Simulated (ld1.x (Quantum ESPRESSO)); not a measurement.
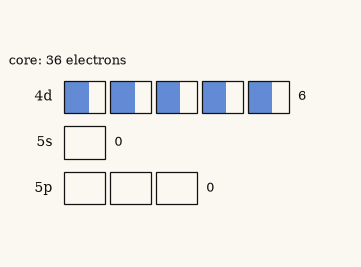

The valence shells of the reference configuration: a box for each of the 2l + 1 orbitals, shaded by the share of the shell that is filled, with the electron count at the right.

## Pseudopotential generation for Mo (part 1 of 2)

Molybdenum (Mo, Z = 42), core [Kr], reference valence 4d6 5s0 5p0, valence charge 6. Computed at this level: ultrasoft potential, PBEsol, scalar-relativistic, made with ld1.x (Quantum ESPRESSO) 7.5.

### The input
```
 &input
   title='Mo', zed=42., rel=1, dft='PBESOL', iswitch=3,
   config='[Kr] 4d6 5s0 5p0',
   nld=3, rlderiv=4.85, eminld=-2.0, emaxld=5.0, deld=0.02
 /
 &inputp
   pseudotype=3, tm=.true., lloc=-2, rcloc=1.20,
   nlcc=.true., new_core_ps=.true.,
   which_augfun='PSQ', rmatch_augfun_nc=.true.,
   file_pseudopw='Mo.UPF', file_wfcaegen='ae.wfc', file_wfcncgen='nc.wfc', file_beta='beta', file_chi='chi', file_wfcusgen='us.wfc'
 /
6
5S  1  0   0.00   0.00  3.05  3.55  0.0
5S  1  0   0.00   3.65  3.05  3.55  0.0
5P  2  1   0.00   0.00  4.05  4.45  0.0
5P  2  1   0.00   3.40  4.05  4.45  0.0
4D  3  2   6.00   0.00  1.45  1.55  0.0
4D  3  2   0.00   1.75  1.45  1.55  0.0
 &test
   configts(1)='4d6 5s0 5p0'
 /
```

### Input of the test run
```
 &input
   title='Mo', zed=42., rel=1, dft='PBESOL', iswitch=2,
   config='[Kr] 4d6 5s0 5p0'
 /
 &test
   file_pseudo='Mo.UPF', nconf=8,
   configts(1)='4d6 5s0 5p0',
   configts(2)='4d5 5s1 5p0',
   configts(3)='4d5 5s0 5p0',
   configts(4)='4d4 5s0 5p0',
   configts(5)='4d2 5s0 5p0',
   configts(6)='4d5 5s0.5 5p0',
   configts(7)='4d4 5s1 5p1',
   configts(8)='4d5.5 5s0.5 5p0'
 /
```

Hardware: 1 CPU thread, shared host.

Run as:
```bash
ld1.x < Mo.in > Mo.out
```

### Output
```
     Program LD1 v.7.5
     --------------------------- All-electron run ----------------------------

     Mo
     scalar relativistic calculation

     atomic number is 42.00
     dft =PBESOL   lsd =0 sic =0 latt =0  beta=0.20 tr2=1.0E-14
     Exchange-correlation= PBESOL
                           (   1   4  10   8   0   0   0)
     mesh =1229 r(mesh) = 100.71859 a.u. xmin = -7.00 dx = 0.01250
     1 Ry =  13.60569312 eV, c = 137.03599908

     n l     nl                  e(Ry)          e(Ha)          e(eV)
     1 0     1S 1( 2.00)     -1455.8719      -727.9360    -19808.1469
     2 0     2S 1( 2.00)      -205.4863      -102.7431     -2795.7832
     2 1     2P 1( 6.00)      -183.7214       -91.8607     -2499.6577
     3 0     3S 1( 2.00)       -34.8190       -17.4095      -473.7367
     3 1     3P 1( 6.00)       -27.6878       -13.8439      -376.7115
     4 0     4S 1( 2.00)        -4.5677        -2.2839       -62.1469
     4 1     4P 1( 6.00)        -2.6756        -1.3378       -36.4033
     3 2     3D 1(10.00)       -16.0754        -8.0377      -218.7165
     4 2     4D 1( 6.00)        -0.1697        -0.0849        -2.3092
     5 0     5S 1( 0.00)        -0.2544        -0.1272        -3.4608
     5 1     5P 1( 0.00)        -0.0513        -0.0256        -0.6974

     final scf error:  1.3E-15 reached in  31 iterations

     Etot =   -8092.820546 Ry,   -4046.410273 Ha, -110108.432848 eV

     Ekin =    8343.678892 Ry,    4171.839446 Ha,  113521.534526 eV
     Encl =  -19514.947528 Ry,   -9757.473764 Ha, -265514.387372 eV
     Eh   =    3321.159014 Ry,    1660.579507 Ha,   45186.670361 eV
     Exc  =    -242.710925 Ry,    -121.355463 Ha,   -3302.250364 eV

     normalization and overlap integrals

     s(1S/1S) =  1.000000  <r> =   0.0352  <r2> =    0.0017  r(max) =   0.0229
     s(2S/2S) =  1.000000  <r> =   0.1538  <r2> =    0.0279  r(max) =   0.1303
     s(2P/2P) =  1.000000  <r> =   0.1340  <r2> =    0.0219  r(max) =   0.1041
     s(3S/3S) =  1.000000  <r> =   0.4292  <r2> =    0.2110  r(max) =   0.3819
     s(3P/3P) =  1.000000  <r> =   0.4308  <r2> =    0.2160  r(max) =   0.3771
     s(4S/4S) =  1.000000  <r> =   1.1099  <r2> =    1.3986  r(max) =   0.9874
     s(4P/4P) =  1.000000  <r> =   1.2442  <r2> =    1.7810  r(max) =   1.0777
     s(3D/3D) =  1.000000  <r> =   0.4154  <r2> =    0.2076  r(max) =   0.3206
     s(4D/4D) =  1.000000  <r> =   2.1634  <r2> =    6.1278  r(max) =   1.4188
     s(5S/5S) =  1.000000  <r> =   3.7323  <r2> =   16.1596  r(max) =   3.0037
     s(5P/5P) =  1.000000  <r> =   5.9881  <r2> =   43.3526  r(max) =   4.3703

     ------------------------ End of All-electron run ------------------------

     --------------------- Generating US pseudopotential ---------------------

      Generating local potential from pseudized AE potential:
      Matching radius rcloc =   1.2000
      Enforcing V''(0)=0 (lloc=-2)

      Local pseudo, rcloc= 1.206 Estimated cut-off energy=    21.40 Ry

      Computing core charge for nlcc:

       r > 1.40 : true rho core
      Core charge pseudized with two Bessel functions
      Integrated core pseudo-charge :  11.92
      Wfc-us  5S rcutus= 3.534  Estimated cut-off energy=     3.73 Ry
      Wfc-us  5S rcutus= 3.534  Estimated cut-off energy=     4.86 Ry
      Wfc-us  5P rcutus= 4.425  Estimated cut-off energy=     3.82 Ry
      Wfc-us  5P rcutus= 4.425  Estimated cut-off energy=     6.21 Ry
      Wfc-us  4D rcutus= 1.549  Estimated cut-off energy=    46.61 Ry
      Wfc-us  4D rcutus= 1.549  Estimated cut-off energy=    52.28 Ry

     Q pseudized with Bessel functions
     Expected ecutrho=     204.9893 due to l1=  2   l2=  2

     ------------------- End of pseudopotential generation -------------------

     --------------------------- All-electron run ----------------------------

     Mo
     scalar relativistic calculation

     atomic number is 42.00
     dft =PBESOL   lsd =0 sic =0 latt =0  beta=0.20 tr2=1.0E-14
     Exchange-correlation= PBESOL
                           (   1   4  10   8   0   0   0)
     mesh =1229 r(mesh) = 100.71859 a.u. xmin = -7.00 dx = 0.01250
     1 Ry =  13.60569312 eV, c = 137.03599908

     n l     nl                  e(Ry)          e(Ha)          e(eV)
     1 0     1S 1( 2.00)     -1455.8719      -727.9360    -19808.1469
     2 0     2S 1( 2.00)      -205.4863      -102.7431     -2795.7832
     2 1     2P 1( 6.00)      -183.7214       -91.8607     -2499.6577
     3 0     3S 1( 2.00)       -34.8190       -17.4095      -473.7367
     3 1     3P 1( 6.00)       -27.6878       -13.8439      -376.7115
     4 0     4S 1( 2.00)        -4.5677        -2.2839       -62.1469
     4 1     4P 1( 6.00)        -2.6756        -1.3378       -36.4033
     3 2     3D 1(10.00)       -16.0754        -8.0377      -218.7165
     4 2     4D 1( 6.00)        -0.1697        -0.0849        -2.3092
     5 0     5S 1( 0.00)        -0.2544        -0.1272        -3.4608
     5 1     5P 1( 0.00)        -0.0513        -0.0256        -0.6974

     final scf error:  1.3E-15 reached in  31 iterations

     Etot =   -8092.820546 Ry,   -4046.410273 Ha, -110108.432848 eV

     Ekin =    8343.678892 Ry,    4171.839446 Ha,  113521.534526 eV
     Encl =  -19514.947528 Ry,   -9757.473764 Ha, -265514.387372 eV
     Eh   =    3321.159014 Ry,    1660.579507 Ha,   45186.670361 eV
     Exc  =    -242.710925 Ry,    -121.355463 Ha,   -3302.250364 eV

     normalization and overlap integrals

     s(1S/1S) =  1.000000  <r> =   0.0352  <r2> =    0.0017  r(max) =   0.0229
     s(2S/2S) =  1.000000  <r> =   0.1538  <r2> =    0.0279  r(max) =   0.1303
     s(2P/2P) =  1.000000  <r> =   0.1340  <r2> =    0.0219  r(max) =   0.1041
     s(3S/3S) =  1.000000  <r> =   0.4292  <r2> =    0.2110  r(max) =   0.3819
     s(3P/3P) =  1.000000  <r> =   0.4308  <r2> =    0.2160  r(max) =   0.3771
     s(4S/4S) =  1.000000  <r> =   1.1099  <r2> =    1.3986  r(max) =   0.9874
     s(4P/4P) =  1.000000  <r> =   1.2442  <r2> =    1.7810  r(max) =   1.0777
     s(3D/3D) =  1.000000  <r> =   0.4154  <r2> =    0.2076  r(max) =   0.3206
     s(4D/4D) =  1.000000  <r> =   2.1634  <r2> =    6.1278  r(max) =   1.4188
     s(5S/5S) =  1.000000  <r> =   3.7323  <r2> =   16.1596  r(max) =   3.0037
     s(5P/5P) =  1.000000  <r> =   5.9881  <r2> =   43.3526  r(max) =   4.3703

     ------------------------ End of All-electron run ------------------------

     Computing logarithmic derivative in   4.86030
     Computing logarithmic derivative in   4.86030
     Computing the partial wave expansion
     R is outside the sphere for l=    0 j= 0.00
     R is outside the sphere for l=    0 j= 0.00
     R is outside the sphere for l=    1 j= 0.00
     R is outside the sphere for l=    1 j= 0.00
     R is outside the sphere for l=    2 j= 0.00
     R is outside the sphere for l=    2 j= 0.00

     ---------------------- Testing the pseudopotential ----------------------

     Mo
     scalar relativistic calculation

     atomic number is 42.00   valence charge is  6.00
     dft =PBESOL   lsd =0 sic =0 latt =0  beta=0.20 tr2=1.0E-14
     mesh =1229 r(mesh) = 100.71859 xmin = -7.00 dx = 0.01250

     n l     nl             e AE (Ry)        e PS (Ry)    De AE-PS (Ry)
     3 2     4D   1( 6.00)       -0.16973       -0.16972       -0.00000
     1 0     5S   1( 0.00)       -0.25437       -0.25437        0.00000
     2 1     5P   1( 0.00)       -0.05126       -0.05126        0.00000

     eps = 4.6E-16  iter =  4

     Etot =   -8092.820546 Ry,   -4046.410273 Ha, -110108.432848 eV
     Etotps =   -34.066324 Ry,     -17.033162 Ha,    -463.495946 eV

     Ekin =      19.776818 Ry,       9.888409 Ha,     269.077316 eV
     Encl =     -46.462197 Ry,     -23.231099 Ha,    -632.150399 eV
     Ehrt =      15.547345 Ry,       7.773673 Ha,     211.532408 eV
     Ecxc =     -24.362968 Ry,     -12.181484 Ha,    -331.475066 eV
     (Ecc =     -18.048893 Ry,      -9.024447 Ha,    -245.567703 eV)
     Epseu=       1.434678 Ry,       0.717339 Ha,      19.519795 eV

     ---------------------- End of pseudopotential test ----------------------
```

### Output of the test run (extracts)
```
     ---------------------- Testing the pseudopotential ----------------------

     Mo
     scalar relativistic calculation

     atomic number is 42.00   valence charge is  6.00
     dft =PBESOL   lsd =0 sic =0 latt =0  beta=0.20 tr2=1.0E-14
     mesh =1229 r(mesh) = 100.71859 xmin = -7.00 dx = 0.01250

     n l     nl             e AE (Ry)        e PS (Ry)    De AE-PS (Ry)
     3 2     4D   1( 6.00)       -0.16973       -0.16972       -0.00000
     1 0     5S   1( 0.00)       -0.25437       -0.25437        0.00000
     2 1     5P   1( 0.00)       -0.05126       -0.05126        0.00000

     eps = 4.5E-16  iter =  4

     Etot =   -8092.820546 Ry,   -4046.410273 Ha, -110108.432848 eV
     Etotps =   -34.066324 Ry,     -17.033162 Ha,    -463.495946 eV

     Ekin =      19.776818 Ry,       9.888409 Ha,     269.077316 eV
     Encl =     -46.462197 Ry,     -23.231099 Ha,    -632.150399 eV
     Ehrt =      15.547345 Ry,       7.773673 Ha,     211.532408 eV
     Ecxc =     -24.362968 Ry,     -12.181484 Ha,    -331.475066 eV
     (Ecc =     -18.048893 Ry,      -9.024447 Ha,    -245.567703 eV)
     Epseu=       1.434678 Ry,       0.717339 Ha,      19.519795 eV

     ---------------------- End of pseudopotential test ----------------------

     ---------------------- Testing the pseudopotential ----------------------

     Mo
     scalar relativistic calculation

     atomic number is 42.00   valence charge is  6.00
     dft =PBESOL   lsd =0 sic =0 latt =0  beta=0.20 tr2=1.0E-14
     mesh =1229 r(mesh) = 100.71859 xmin = -7.00 dx = 0.01250

     n l     nl             e AE (Ry)        e PS (Ry)    De AE-PS (Ry)
     3 2     4D   1( 5.00)       -0.27701       -0.28813        0.01112  !
     1 0     5S   1( 1.00)       -0.30272       -0.29776       -0.00496
     2 1     5P   1( 0.00)       -0.07430       -0.07303       -0.00127

     eps = 5.7E-15  iter = 18

     Etot =   -8092.877416 Ry,   -4046.438708 Ha, -110109.206599 eV
     Etotps =   -34.117639 Ry,     -17.058819 Ha,    -464.194126 eV
     dEtot_ae =      -0.056870 Ry
     dEtot_ps =      -0.051315 Ry,   Delta E=      -0.005554 Ry

     Ekin =      18.542702 Ry,       9.271351 Ha,     252.286307 eV
     Encl =     -44.800513 Ry,     -22.400256 Ha,    -609.542031 eV
     Ehrt =      14.870881 Ry,       7.435441 Ha,     202.328645 eV
     Ecxc =     -24.077921 Ry,     -12.038960 Ha,    -327.596797 eV
     (Ecc =     -18.048893 Ry,      -9.024447 Ha,    -245.567703 eV)
     Epseu=       1.347212 Ry,       0.673606 Ha,      18.329751 eV

     ---------------------- End of pseudopotential test ----------------------

     ---------------------- Testing the pseudopotential ----------------------

     Mo
     scalar relativistic calculation

     atomic number is 42.00   valence charge is  6.00
     dft =PBESOL   lsd =0 sic =0 latt =0  beta=0.20 tr2=1.0E-14
     mesh =1229 r(mesh) = 100.71859 xmin = -7.00 dx = 0.01250

     n l     nl             e AE (Ry)        e PS (Ry)    De AE-PS (Ry)
     3 2     4D   1( 5.00)       -0.76543       -0.76932        0.00390
     1 0     5S   1( 0.00)       -0.72019       -0.71712       -0.00307
     2 1     5P   1( 0.00)       -0.42719       -0.42708       -0.00011

     eps = 1.1E-15  iter =  8

     Etot =   -8092.369957 Ry,   -4046.184978 Ha, -110102.302271 eV
     Etotps =   -33.614598 Ry,     -16.807299 Ha,    -457.349902 eV
     dEtot_ae =       0.450589 Ry
     dEtot_ps =       0.451726 Ry,   Delta E=      -0.001137 Ry

     Ekin =      19.030453 Ry,       9.515227 Ha,     258.922504 eV
     Encl =     -42.343748 Ry,     -21.171874 Ha,    -576.116037 eV
     Ehrt =      12.147368 Ry,       6.073684 Ha,     165.273366 eV
     Ecxc =     -23.865217 Ry,     -11.932609 Ha,    -324.702820 eV
     (Ecc =     -18.048893 Ry,      -9.024447 Ha,    -245.567703 eV)
     Epseu=       1.416546 Ry,       0.708273 Ha,      19.273084 eV

     ---------------------- End of pseudopotential test ----------------------

     ---------------------- Testing the pseudopotential ----------------------

     Mo
     scalar relativistic calculation

     atomic number is 42.00   valence charge is  6.00
     dft =PBESOL   lsd =0 sic =0 latt =0  beta=0.20 tr2=1.0E-14
     mesh =1229 r(mesh) = 100.71859 xmin = -7.00 dx = 0.01250

     n l     nl             e AE (Ry)        e PS (Ry)    De AE-PS (Ry)
     3 2     4D   1( 4.00)       -1.52975       -1.55288        0.02313  !
     1 0     5S   1( 0.00)       -1.29448       -1.26696       -0.02752  !
     2 1     5P   1( 0.00)       -0.92164       -0.91856       -0.00308

     eps = 1.8E-15  iter =  7

     Etot =   -8091.234030 Ry,   -4045.617015 Ha, -110086.847205 eV
     Etotps =   -32.466870 Ry,     -16.233435 Ha,    -441.734267 eV
     dEtot_ae =       1.586516 Ry
     dEtot_ps =       1.599454 Ry,   Delta E=      -0.012938 Ry

     Ekin =      17.280396 Ry,       8.640198 Ha,     235.111763 eV
     Encl =     -36.491388 Ry,     -18.245694 Ha,    -496.490621 eV
     Ehrt =       8.504375 Ry,       4.252187 Ha,     115.707912 eV
     Ecxc =     -23.090584 Ry,     -11.545292 Ha,    -314.163406 eV
     (Ecc =     -18.048893 Ry,      -9.024447 Ha,    -245.567703 eV)
     Epseu=       1.330332 Ry,       0.665166 Ha,      18.100084 eV

     ---------------------- End of pseudopotential test ----------------------
```

(Continued in part 2.) Outcome of the run: generated, but the overlap operator is not positive, so unusable.

Time and hardware: the run behind this took 1.7 s of wall time on one thread (processor not recorded).
